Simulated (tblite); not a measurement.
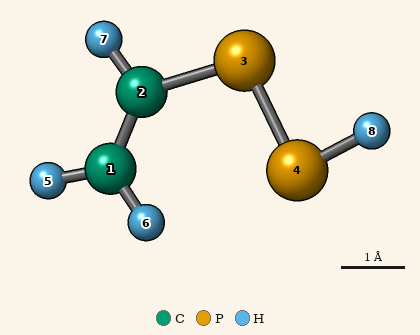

*The structure (ball-and-stick view, seen at a tilt; atoms are numbered from 1 in the order of the input).*

# Energy and gradient calculation of C2H4P2 (charge +1)

- system: C2H4P2, charge +1, multiplicity 2
- method: GFN1-xTB, R-SCC (tblite 0.8.0)

The geometry is that of the parent species in another charge or spin state. The geometry comes from this level: GFN2-xTB.

**Input (calc.py)**
```python
import json
import numpy as np
from ase.io import read
from tblite.ase import TBLite
from ase.units import kcal, mol as mol_
from ase.units import Debye

system = read("geom.xyz")
start = system.get_positions()

system.calc = TBLite(method="GFN1-xTB", charge=1, multiplicity=2, accuracy=0.1)
print(f"Energy: {system.get_potential_energy() / (kcal / mol_):.6f} kcal/mol")
print(f"Dipole: {np.linalg.norm(system.get_dipole_moment()) / Debye:.4f} D")
for a, q in zip(system, system.get_charges()):
    print(f"{a.symbol}{a.index + 1} {q:+.4f}")
print("Forces (eV/angstrom):")
for a, F in zip(system, system.get_forces()):
    print(f"{a.symbol:<2} {F[0]:11.6f} {F[1]:11.6f} {F[2]:11.6f}")
json.dump(dict(energy=system.get_potential_energy(), forces=system.get_forces().tolist(), dipole=system.get_dipole_moment().tolist(), charges=system.get_charges().tolist(),
               symbols=system.get_chemical_symbols(), start=start.tolist(), final=system.positions.tolist()), open("results.json", "w"))
```

**File geom.xyz**
```
8

C     -0.330130     1.100510    -0.711130
C      0.712510     0.690610     0.000190
P      0.910870    -0.891600     0.863310
P     -0.857490    -1.829190     0.526090
H     -0.344610     2.066240    -1.191290
H     -1.208170     0.485640    -0.838280
H      1.576860     1.337360     0.103740
H     -0.459840    -2.959570     1.247380
```

Run on 1 thread of Intel Xeon @ 2.70GHz, 189 GiB of memory available, shared host.

Launch command:
```bash
python calc.py
```

**Log**
```
------------------------------------------------------------
  cycle        total energy    energy error   density error
------------------------------------------------------------
      1     -10.98771977309  -1.1126540E+01   4.7036286E-01
      2     -10.87740529470   1.1031448E-01   2.3791053E-01
      3     -10.52194566098   3.5545963E-01   3.9852054E-01
      4     -10.62275213635  -1.0080648E-01   3.1157939E-01
      5     -11.02430304814  -4.0155091E-01   7.8814506E-02
      6     -11.03583123878  -1.1528191E-02   5.2869066E-02
      7     -11.04237026262  -6.5390238E-03   2.7400471E-02
      8     -11.04445679852  -2.0865359E-03   2.7524090E-03
      9     -11.04445993325  -3.1347231E-06   1.2088662E-03
     10     -11.04446395305  -4.0198086E-06   2.2053593E-04
     11     -11.04446398074  -2.7689229E-08   1.5165282E-04
     12     -11.04446405200  -7.1251637E-08   2.3316348E-05
     13     -11.04446405264  -6.4555294E-10   3.4430954E-06
     14     -11.04446405265  -6.3877792E-12   2.8799045E-06
     15     -11.04446405267  -2.0998314E-11   7.4792743E-07
------------------------------------------------------------

 total:                                   0.011 sec
Energy: -6930.505827 kcal/mol
Dipole: 2.5737 D
C1 +0.0875
C2 +0.0418
P3 +0.1959
P4 +0.1816
H5 +0.1190
H6 +0.0882
H7 +0.1149
H8 +0.1711
Forces (eV/angstrom):
C    -1.045383    0.345089   -0.678780
C     1.414948   -1.051787    1.184666
P     0.919632    1.247778   -0.180472
P    -1.026910   -0.661466   -0.125396
H    -0.042470    0.185342   -0.104490
H    -0.234122   -0.058261   -0.093178
H     0.141241    0.195550   -0.029682
H    -0.126935   -0.202244    0.027333
```

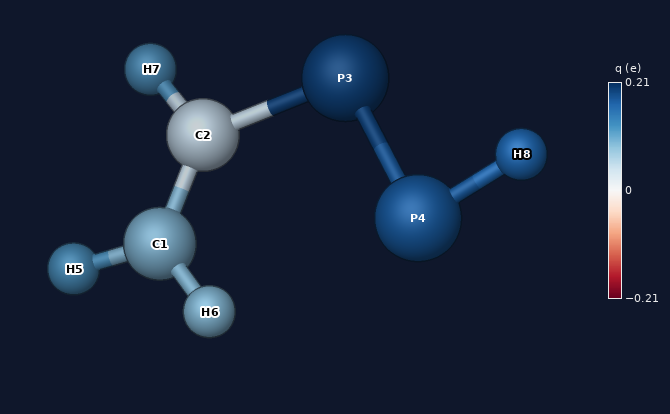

*Mulliken charges, as the colour of each atom (ball-and-stick view, seen at a tilt; atoms are numbered from 1 in the order of the input).*

By element: C +0.04 to +0.09, P +0.18 to +0.20 and H +0.09 to +0.17 e.

**Summary**

| quantity | value |
| --- | --- |
| outcome | converged |
| total energy | −11.044464 hartree |
| largest force | 2.124 eV/Å |
| wall time | 1.2 s |
| peak memory | 0.091 GiB |

The record of the run, not the program, notes: no spin polarisation.
